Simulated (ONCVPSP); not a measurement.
# An ONCV potential for gallium, from input to tests

Aim: build the potential from the settings below, then test how well it stands in for the atom: other configurations, scattering, ghost states and the plane-wave cutoff that it needs.

The numbers are computed with ONCVPSP 4.0.1.1 (patched build) (PBE, scalar-relativistic, spin-unpolarised reference atom).

## 1. The design

The settings as typed:

```
element                 : gallium (Ga, Z = 31)
type                    : optimised norm-conserving Vanderbilt (ONCV)
frozen core             : [Ne]
valence charge          : 21
reference configuration : 3s2 3p6 3d10 4s2 4p1
partial waves           : 3s+4s: rc 0.85 bohr, ncon 3, nbas 7, qcut 18.3 1/bohr, 2 projectors; 3p+4p: rc 0.95 bohr, ncon 4, nbas 9, qcut 18.3 1/bohr, 2 projectors; 3d: rc 0.85 bohr, ncon 4, nbas 9, qcut 17.1 1/bohr, local
local potential         : the d channel
core correction         : not asked for
```

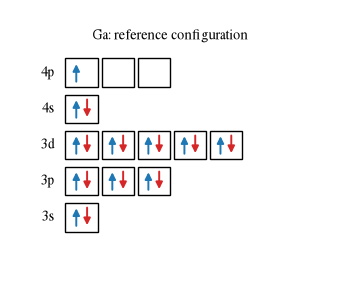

The outer shells as boxes. The arrows follow Hund's rule for the drawing; the calculation itself is spin-unpolarised.

## 2. Generating the potential

File Ga.dat:

```
# ATOM AND REFERENCE CONFIGURATION
# atsym  z   nc   nv     iexc    psfile
  Ga 31.00    3    5        4      upf
#
#   n    l    f
    1    0    2.00
    2    0    2.00
    2    1    6.00
    3    0    2.00
    3    1    6.00
    3    2   10.00
    4    0    2.00
    4    1    1.00
#
# PSEUDOPOTENTIAL AND OPTIMIZATION
# lmax
    2
#
#   l,   rc,      ep,       ncon, nbas, qcut
    0    0.85    0.00    3    7   18.30
    1    0.95    0.00    4    9   18.30
    2    0.85    0.00    4    9   17.10
#
# LOCAL POTENTIAL
# lloc, lpopt,  rc(5),   dvloc0
    2    5    0.85    0.00
#
# VANDERBILT-KLEINMAN-BYLANDER PROJECTORs
# l, nproj, debl
    0    2    3.70
    1    2    0.60
    2    0    3.40
#
# MODEL CORE CHARGE
# icmod, fcfact, rcfact
    0    0.00    0.00
#
# LOG DERIVATIVE ANALYSIS
# epsh1, epsh2, depsh
   -7.00    5.00    0.04
#
# OUTPUT GRID
# rlmax, drl
    6.00    0.01
#
# TEST CONFIGURATIONS
# ncnf
    4
# nvcnf
#   n    l    f
    5
    3    0    2.00
    3    1    6.00
    3    2   10.00
    4    0    2.00
    4    1    0.00
#
    5
    3    0    2.00
    3    1    6.00
    3    2   10.00
    4    0    1.00
    4    1    0.00
#
    5
    3    0    2.00
    3    1    6.00
    3    2   10.00
    4    0    0.00
    4    1    0.00
#
    5
    3    0    2.00
    3    1    6.00
    3    2   10.00
    4    0    1.00
    4    1    1.00
#
```

The run is started by

```bash
$ oncvpsp.x < Ga.dat > Ga.out
```

What the program wrote to Ga.out (without the consistency checks and plot data):

```text
ONCVPSP  (Optimized Norm-Conservinng Vanderbilt PSeudopotential)
scalar-relativistic version 4.0.1.1, modified

#   n    l    f        energy (Ha)
    1    0    2.00    -3.7594425E+02
    2    0    2.00    -4.6389588E+01
    2    1    6.00    -4.0381495E+01
    3    0    2.00    -5.4435284E+00
    3    1    6.00    -3.6330117E+00
    3    2   10.00    -7.0391502E-01
    4    0    2.00    -3.2885947E-01
    4    1    1.00    -9.4783800E-02

Reference configufation results
  iterations    31
  all-electron total energy (Ha)   -1.94393780D+03

Begin loop to  construct optimized pseudo wave functions
and semi-local pseudopoentials for all angular momenta

Calculating optimized projector #   1

 for l=   0

    Fraction of norm inside rc  0.812213
    Optimizing pswf for qcut=  18.28 a_B^-1,  ecut= 167.02 Ha
    Residual kinetic energy error=  2.80D-08 Ha

    Energy error per electron        Cutoff
         Ha          eV             Ha
         0.01000     0.27211       83.84
         0.00100     0.02721      105.11
         0.00010     0.00272      123.59
         0.00001     0.00027      138.11

Calculating optimized projector #   2

 for l=   0

    Fraction of norm inside rc  0.030978
    Optimizing pswf for qcut=  18.28 a_B^-1,  ecut= 167.02 Ha
    Residual kinetic energy error=  3.34D-09 Ha

    Energy error per electron        Cutoff
         Ha          eV             Ha
         0.01000     0.27211       59.35
         0.00100     0.02721       85.02
         0.00010     0.00272      106.56
         0.00001     0.00027      124.97

Calculating optimized projector #   1

 for l=   1

    Fraction of norm inside rc  0.849842
    Optimizing pswf for qcut=  18.29 a_B^-1,  ecut= 167.19 Ha
    Residual kinetic energy error=  5.07D-09 Ha

    Energy error per electron        Cutoff
         Ha          eV             Ha
         0.01000     0.27211       43.02
         0.00100     0.02721       53.12
         0.00010     0.00272       73.87
         0.00001     0.00027      107.05

Calculating optimized projector #   2

 for l=   1

    Fraction of norm inside rc  0.015176
    Optimizing pswf for qcut=  18.29 a_B^-1,  ecut= 167.19 Ha
    Residual kinetic energy error=  1.06D-10 Ha

    Energy error per electron        Cutoff
         Ha          eV             Ha
         0.01000     0.27211       26.53
         0.00100     0.02721       39.43
         0.00010     0.00272       50.18
         0.00001     0.00027       80.57

Calculating optimized projector #   1

 for l=   2

    Fraction of norm inside rc  0.635479
    Optimizing pswf for qcut=  17.10 a_B^-1,  ecut= 146.16 Ha
    Residual kinetic energy error=  2.63D-05 Ha

    Energy error per electron        Cutoff
         Ha          eV             Ha
         0.01000     0.27211      105.08
         0.00100     0.02721      123.41
         0.00010     0.00272      137.05
         0.00001     0.00027      239.41

Construct Vanderbilt / Kleinmman-Bylander projectors

B matrix Hermiticity error, ll=   0
   1   2    8.1268E-04

  Orthonormal projector coefficients  2.9706E+01 -9.0159E+00

B matrix Hermiticity error, ll=   1
   1   2    3.3070E-04

  Orthonormal projector coefficients  1.7282E+01 -9.2806E+00

Pseudoatom total energy -257.584116

Diagnostic tests using Vanderbilt-Kleinman-Bylander pseudopotentials
  1 or more projectors used as specified by nproj input data

   l    rcore       rmatch      e in        delta e   norm test  slope test

   0   0.8525842   0.8784705  -5.4435284  -0.0001299   1.0004912   1.0005021
   0   0.8525842   0.8784705  -0.3288595   0.0001017   1.0018505   1.0006862

   1   0.9552101   0.9842123  -3.6330117  -0.0000605   1.0003092   1.0003311
   1   0.9552101   0.9842123  -0.0947838   0.0000077   1.0000956   1.0001165

   2   0.8525842   0.8784705  -0.7039150  -0.0000074   1.0000013   1.0000181

 Testing for bound ghosts
   n   l    E NL Schr. Eq   E Basis Diag.   E Cutoff

   1   0       -5.443658       -5.443496    259.71
       0                       -0.543969    259.71  WARNING - GHOST(-)
   2   0       -0.328758        0.276625    259.71

   2   1       -3.633072       -3.632920    433.82
   3   1       -0.094776        0.517204    433.82

 Testing for highly-localized positive-energy ghosts
       l    <radius>/rc     E Basis Diag.   E Cutoff

Test configuration 0

   n   l     f        eae           eps        diff
   1   0  2.0000 -375.94425129
   2   0  2.0000  -46.38958798
   2   1  6.0000  -40.38149478
   3   0  2.0000   -5.44352838   -5.44365825   -1.30D-04
   3   1  6.0000   -3.63301169   -3.63307217   -6.05D-05
   3   2 10.0000   -0.70391502   -0.70392244   -7.41D-06
   4   0  2.0000   -0.32885947   -0.32875777    1.02D-04
   4   1  1.0000   -0.09478380   -0.09477606    7.74D-06

    Total energies and differences
      AE_ref= -1.94393780D+03  AE_tst= -1.94393780D+03  dif=  0.00D+00
      PS_ref= -2.57584116D+02  PS_tst= -2.57584116D+02  dif= -7.39D-13
      PSP excitation error=  7.39D-13

Test configuration 1

   n   l     f        eae           eps        diff
   1   0  2.0000 -376.25088414
   2   0  2.0000  -46.69347132
   2   1  6.0000  -40.68571976
   3   0  2.0000   -5.74784119   -5.74803883   -1.98D-04
   3   1  6.0000   -3.93746457   -3.93757597   -1.11D-04
   3   2 10.0000   -1.00775638   -1.00790930   -1.53D-04
   4   0  2.0000   -0.60019325   -0.60010935    8.39D-05

    Total energies and differences
      AE_ref= -1.94393780D+03  AE_tst= -1.94372876D+03  dif=  2.09D-01
      PS_ref= -2.57584116D+02  PS_tst= -2.57375064D+02  dif=  2.09D-01
      PSP excitation error= -1.44D-05

Test configuration 2

   n   l     f        eae           eps        diff
   1   0  2.0000 -376.70002363
   2   0  2.0000  -47.13262576
   2   1  6.0000  -41.12570041
   3   0  2.0000   -6.19075951   -6.19126180   -5.02D-04
   3   1  6.0000   -4.38038008   -4.38071069   -3.31D-04
   3   2 10.0000   -1.44638641   -1.44706379   -6.77D-04
   4   0  1.0000   -0.95804225   -0.95803213    1.01D-05

    Total energies and differences
      AE_ref= -1.94393780D+03  AE_tst= -1.94295231D+03  dif=  9.85D-01
      PS_ref= -2.57584116D+02  PS_tst= -2.56598570D+02  dif=  9.86D-01
      PSP excitation error= -5.47D-05

Test configuration 3

psatom: WARNING lschvkbb convergence error n,l,iter=   3   1   4
ea(ii),et,emin,emax -1.031101E-01 -1.134211E-01 -1.134211E-01 -1.134211E-01
run_config: WARNING for fully non-local PS atom, stg. 1
 WARNING no output for configuration 4

Test configuration 4

   n   l     f        eae           eps        diff
   1   0  2.0000 -376.32065050
   2   0  2.0000  -46.75986497
   2   1  6.0000  -40.75221099
   3   0  2.0000   -5.81717299   -5.81766959   -4.97D-04
   3   1  6.0000   -4.00670842   -4.00707972   -3.71D-04
   3   2 10.0000   -1.07488577   -1.07537862   -4.93D-04
   4   0  1.0000   -0.64029182   -0.64026054    3.13D-05
   4   1  1.0000   -0.36536893   -0.36537908   -1.02D-05

    Total energies and differences
      AE_ref= -1.94393780D+03  AE_tst= -1.94345782D+03  dif=  4.80D-01
      PS_ref= -2.57584116D+02  PS_tst= -2.57104156D+02  dif=  4.80D-01
      PSP excitation error=  1.79D-05
```

It took 4 s on 1 thread of Neoverse-V1, shared host.

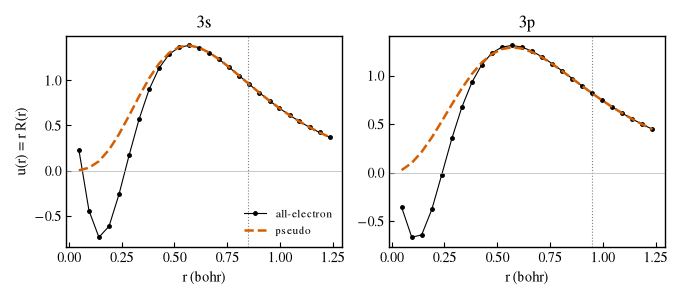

Bound waves of the atom and their pseudo partners (3s, 3p), with the matching radii dotted. The curves join 26 sampled radii, too few to resolve the innermost nodes.

## 3. Transferability, from the output's test configurations

1 test gave no usable energy difference (3s2 3p6 3d10 4s0 4p0).

The tests as a table, with energies relative to 3s2 3p6 3d10 4s2 4p1.

```csv
valence configuration,charge,ΔE all-electron (eV),error AE − PS (meV)
3s2 3p6 3d10 4s2 4p0,+1,5.688,-0.4
3s2 3p6 3d10 4s1 4p0,+2,26.817,-1.5
3s2 3p6 3d10 4s1 4p1,+1,13.061,+0.5
```

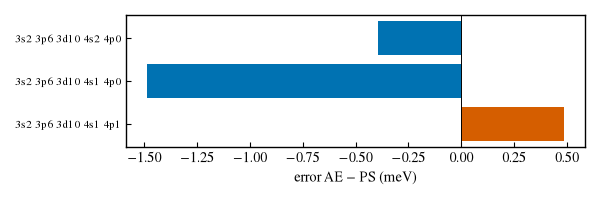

Error of the potential in each test configuration.

## 4. Does it scatter like the atom?

Taken from the files of the generation run. The phase is arctan(r·R′/R) of the radial function R, unwrapped, with energies in Ha. A pole is an energy at which the radial function vanishes at the test radius. The pseudo phase is shifted by a multiple of π to meet the all-electron one at the reference energy. Levels narrower than the energy grid can be missing from the poles. The last column is the largest difference on the grid between −0.5 and +0.5 Ha.

| channel | radius (bohr) | reference (Ha) | poles AE | poles PS | window around the reference with phases within 0.05 rad (Ha) | largest difference near zero (rad) |
| --- | --- | --- | --- | --- | --- | --- |
| s | 0.86 | -0.33 | -1.83 | -1.84, -0.52 | above -0.5 | 0.000 |
| p | 0.97 | -0.09 | -1.54 | -1.54 | the whole range | 0.000 |
| d | 0.86 | -0.70 | 2.40 | 2.64 | below 4.8 | 0.004 |

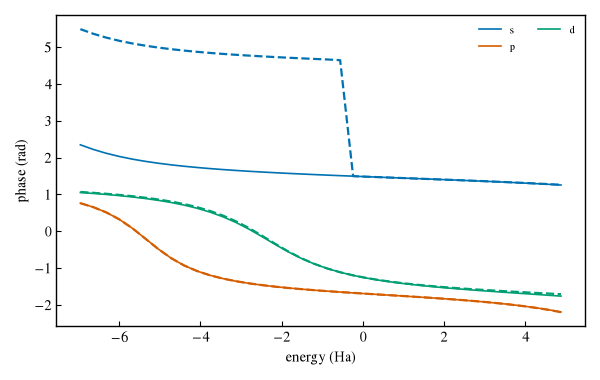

Phases by channel: all-electron solid, pseudo dashed.

## 5. Plane-wave cutoff and ghosts

From the same output: the cutoffs (Ha) at which the residual kinetic energy of the hardest occupied pseudo-wave falls to 1 and 0.1 mHa per electron are 123 Ha and 137 Ha.

The program's own ghost test: GHOST(-) flagged for s at -14.8 eV; no localised positive-energy state flagged.

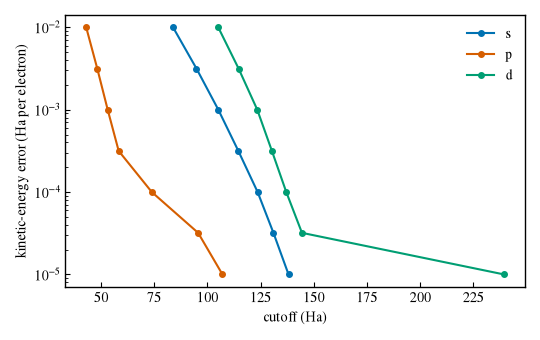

Convergence profile of the first projector's wave in each channel.

## 6. Outcome

```
                                                quantity                                                 value
  cutoffs for 1 and 0.1 mHa per electron, occupied waves                                     123 Ha and 137 Ha
                                            bound ghosts                                        s at -14.80 eV
                                          GHOST(+) flags                                    none at low energy
                            largest test error (AE − PS)  -1.5 meV, for 3s2 3p6 3d10 4s1 4p0 (1 test unsolved)
largest phase difference near zero energy, channels read                                             0.004 rad
```

In words: A bound ghost (s) makes it unfit for use: electrons can fall into a state that the atom doesn't have. By total energies transferability is very good where solved: the largest error is 1.5 meV on 26.8 eV, for 3s2 3p6 3d10 4s1 4p0. Atomic tests can pass in spite of a ghost, since they solve only for the levels asked. Of the tests 1 gave no usable energy difference, which is a warning in itself. The potential is very hard: the looser tolerance needs 123 Ha. At the looser tolerance the 3d wave is the slowest; 3s needs 105 Ha. Near zero energy the phases of the channels with partial waves agree within 0.004 rad. The pseudo curves have a pole with no partner nearby in the atom's: s at -0.52 Ha.
